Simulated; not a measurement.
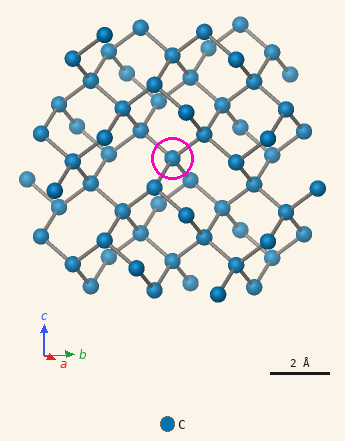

Perfect C. Style: ball-and-stick. Shown: the atoms within 5.4 Å of one point, in a slice 4.2 Å thick across the line of sight, slightly off an axis.

The calculation used an electronic-structure code, DFT, PBEsol, PAW, plane waves. Set-up: plane-wave cutoff 420 eV; k-point mesh 1 × 1 × 1; mesh shifted by (0.25, 0.25, 0.25); no spin polarisation. Fermi-Dirac smearing of 0.01 eV. A uniform background neutralises the charged cell. The axes drawn are those of the host's conventional cell.

A carbon atom is replaced by indium at the ringed place, in charge state +1. The supercell has 64 sites, and the atoms are relaxed at the host's cell.

How do the neighbours respond?

Answer. In the host the C atom has 4 C at 1.54 Å; the In atom ends with 4 C at 1.88 to 1.92 Å. Of the host's atoms, a carbon atom moves furthest from its site, by 0.37 Å.

The relaxed defect, seen from the same direction:

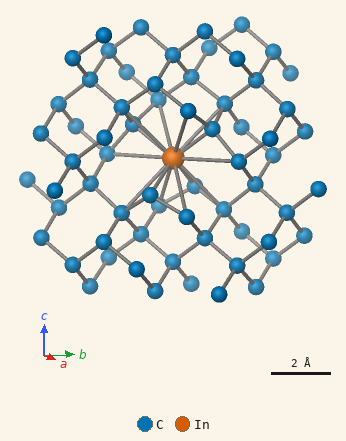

Limits of the set-up: the periodic images lie only 7.1 Å apart, so the values are limited by the cell's size; the cell is charged, on a uniform background, and energies carry no finite-size correction.

Cost: the PBEsol relaxation behind this (64 atoms in its input) took 26 s of wall time on 7 threads of Arm Neoverse V2. The command was `dft run in.yaml --threads 7 --pin off --max-ram 13300MiB --runs-dir r --events-out ev --progress --plain`. The machine was shared with other jobs. The program was a development build.
